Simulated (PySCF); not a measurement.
## NMR shielding calculation of C$_{10}$H$_{12}$

- system: C$_{10}$H$_{12}$, SMILES c1ccc(C2CCC2)cc1
- method: GIAO PBE0/pcSseg-1 NMR shielding, non-relativistic, IEF-PCM chloroform (PySCF 2.14.0)

The geometry comes from this level: PBE0-D3(BJ)/def2-SVP. It belongs to a series of runs on one base structure; here: solvent chloroform. Figures and captions count atoms from 1; the log counts them from 0 in places.

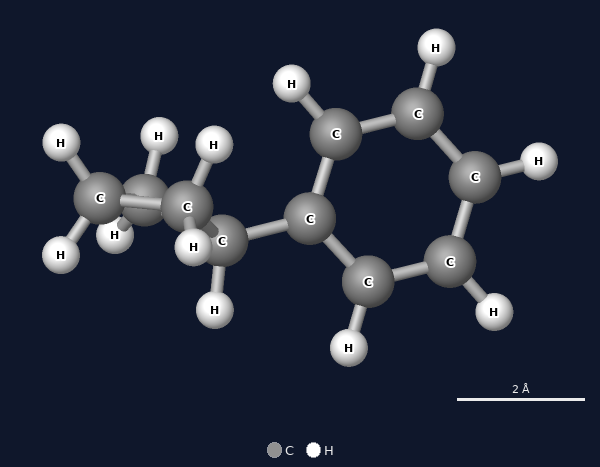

**Figure 1.** The structure as given in the input (ball-and-stick view, seen at a tilt). Bond lengths as drawn: C–C 1.39 to 1.55 Å and C–H 1.09 to 1.10 Å.

Input:
```
{"job": {"kind": "nmr", "xc": "PBE0", "basis": "pcSseg-1", "solvent": "chloroform", "pop": true}, "charge": 0, "multiplicity": 1}
C      3.235392     0.262495     0.129764
C      2.313920     1.302836     0.252362
C      0.948226     1.036883     0.207000
C      0.470218    -0.269991     0.038321
C     -1.000682    -0.558856    -0.006000
C     -1.922043    -0.093972     1.148731
C     -3.021299     0.189614     0.109489
C     -1.925141     0.223549    -0.970274
C      1.407404    -1.301668    -0.083410
C      2.776602    -1.042030    -0.038383
H      4.307539     0.469916     0.165159
H      2.662928     2.330066     0.384660
H      0.239387     1.863923     0.305306
H     -1.147224    -1.639042    -0.167376
H     -2.127112    -0.812594     1.956619
H     -1.544023     0.836491     1.600531
H     -3.691191    -0.674601    -0.018993
H     -3.639565     1.089287     0.245425
H     -1.549961     1.246178    -1.131854
H     -2.132836    -0.227185    -1.952547
H      1.054120    -2.328259    -0.216262
H      3.488816    -1.865194    -0.136058
```

The first line tells a small driver script what to run in PySCF; the rest is the geometry in Å.

Hardware: 1 CPU thread, shared host.

Run as:
```bash
OMP_NUM_THREADS=1 python <driver script> task.json out
```

What the program printed:
```
coarse grid: 18304 points
cycle   1  E = -387.6414978087  dE =  1.489e+00  |g| = 3.974e-01  |ddm| = 4.442e+00
cycle   2  E = -387.6435140800  dE = -2.016e-03  |g| = 4.118e-01  |ddm| = 9.476e-01
cycle   3  E = -387.6881330693  dE = -4.462e-02  |g| = 3.903e-02  |ddm| = 4.194e-01
cycle   4  E = -387.6883608131  dE = -2.277e-04  |g| = 2.219e-02  |ddm| = 5.924e-02
cycle   5  E = -387.6884802097  dE = -1.194e-04  |g| = 5.142e-03  |ddm| = 2.815e-02
cycle   6  E = -387.6884862742  dE = -6.064e-06  |g| = 1.412e-03  |ddm| = 5.475e-03
final grid: 176544 points
cycle   7  E = -387.7498945876  dE = -5.675e-05  |g| = 8.985e-03  |ddm| = 6.959e-02
cycle   8  E = -387.7498894309  dE =  5.157e-06  |g| = 1.017e-02  |ddm| = 1.950e-02
cycle   9  E = -387.7499164841  dE = -2.705e-05  |g| = 1.047e-03  |ddm| = 1.015e-02
cycle  10  E = -387.7499167520  dE = -2.679e-07  |g| = 3.341e-04  |ddm| = 1.294e-03
cycle  11  E = -387.7499167803  dE = -2.829e-08  |g| = 9.413e-05  |ddm| = 3.730e-04
cycle  12  E = -387.7499167824  dE = -2.044e-09  |g| = 3.336e-05  |ddm| = 1.320e-04
cycle  13  E = -387.7499167826  dE = -2.796e-10  |g| = 4.674e-06  |ddm| = 3.770e-05
```

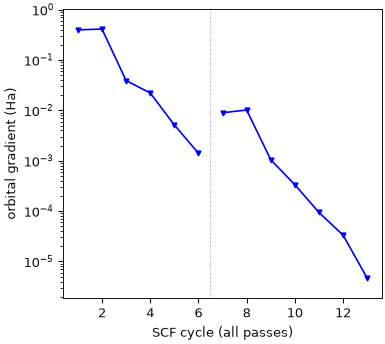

**Figure 2.** Convergence of the self-consistent field: orbital gradient against the SCF cycle. The dotted line marks the change from a coarse to the final integration grid. The first 6 cycles use a coarse grid, the final grid takes over at cycle 7, and the field converges after 13 cycles in all.

```
converged SCF energy = -387.7499167826

GIAO shielding tensors (ppm)
atom      isotropic    diamagn.    paramagn.     s11        s22        s33       span
  0 C       52.289     254.259    -201.971    -56.801     37.554    176.113    232.914
  1 C       50.016     252.990    -202.974    -62.215     36.742    175.521    237.736
  2 C       52.072     252.394    -200.321    -57.095     34.815    178.497    235.592
  3 C       32.629     256.514    -223.885    -60.838    -12.591    171.317    232.154
  4 C      141.087     243.138    -102.051    124.892    134.650    163.718     38.826
  5 C      149.954     249.367     -99.414    137.904    139.620    172.337     34.433
  6 C      165.514     255.737     -90.223    153.207    169.765    173.571     20.364
  7 C      150.725     248.881     -98.156    138.619    141.199    172.357     33.738
  8 C       50.282     250.177    -199.895    -53.396     46.413    157.830    211.226
  9 C       50.897     253.862    -202.966    -59.239     37.418    174.511    233.750
 10 H       23.796      28.417      -4.621     20.404     24.768     26.215      5.811
 11 H       23.585      29.795      -6.210     20.000     23.964     26.792      6.792
 12 H       23.442      33.377      -9.936     19.463     21.294     29.569     10.106
 13 H       28.112      33.267      -5.156     23.363     28.817     32.155      8.792
 14 H       29.058      30.400      -1.342     25.773     26.211     35.189      9.417
 15 H       29.186      31.467      -2.282     26.182     29.158     32.216      6.034
 16 H       29.316      30.162      -0.846     25.860     27.134     34.955      9.095
 17 H       29.515      29.113       0.402     24.961     26.804     36.779     11.818
 18 H       29.117      31.539      -2.422     26.017     29.103     32.232      6.216
 19 H       29.076      30.490      -1.414     25.805     26.153     35.271      9.466
 20 H       23.896      32.731      -8.835     20.011     23.051     28.626      8.615
 21 H       23.784      29.070      -5.286     20.235     24.540     26.578      6.343
```

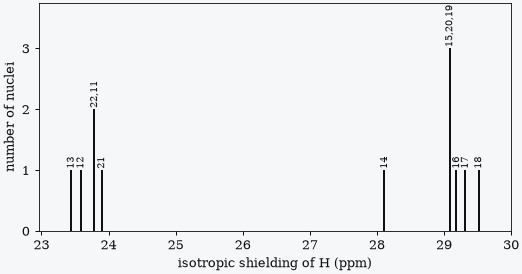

**Figure 3.** Isotropic shieldings of the hydrogen nuclei in this fixed geometry, labelled by atom number; shielding grows to the right, so chemical shift grows to the left. The least shielded is H13 (23.4 ppm), the most shielded H18 (29.5 ppm).

Results in brief:

```json
{"quantity": "outcome", "value": "converged"}
{"quantity": "total energy", "value": "−387.749917 hartree"}
{"quantity": "HOMO", "value": "−6.98 eV"}
{"quantity": "LUMO", "value": "−0.27 eV"}
{"quantity": "dipole moment", "value": "0.44 D"}
{"quantity": "isotropic shielding, C", "value": "32.6 to 165.5 ppm"}
{"quantity": "isotropic shielding, H", "value": "23.4 to 29.5 ppm"}
{"quantity": "wall time", "value": "2.2 min"}
{"quantity": "peak memory", "value": "1.2 GiB"}
```
